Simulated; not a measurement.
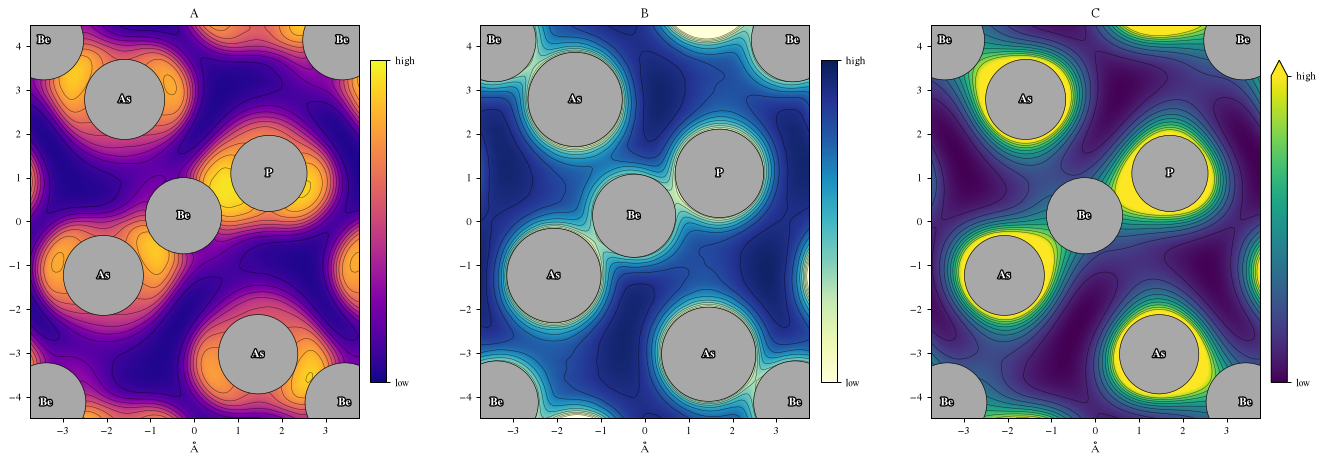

Be2As3P: 3 fields on the (010) plane of the conventional cell, with unlabelled colour scales. Grey discs cover the atomic cores.

Space group Cm; a cell that goes back to a database of computed crystals (as listed there, or changed since), not necessarily the ambient phase; started from the Hg2I3Br-8 prototype, which need not be the ambient phase.

Theory: DFT, r2SCAN+rVV10, plane waves, PAW.

The panels show electron localisation function, electrostatic potential energy of an electron and valence pseudo-density in some order. Assign them.

Panel A: electron localisation function. Panel B: electrostatic potential energy of an electron (low next to the atoms, rising into the space between them). Panel C: valence pseudo-density. From the grid: Be–P (2.17 Å): ρ is about 0.6 e/Å³ halfway; the ELF peaks at about 0.95 between the atoms. Be–As (2.26 Å): ρ is about 0.54 e/Å³ halfway; the ELF peaks at about 0.90 between the atoms.

Timing: a run of the r2SCAN+rVV10 single point behind this (6 atoms in its input) took 69 s (wall time) on 2 threads of Arm Neoverse V1, with a peak memory of 0.83 GiB. The host was shared, and the program was a development build.
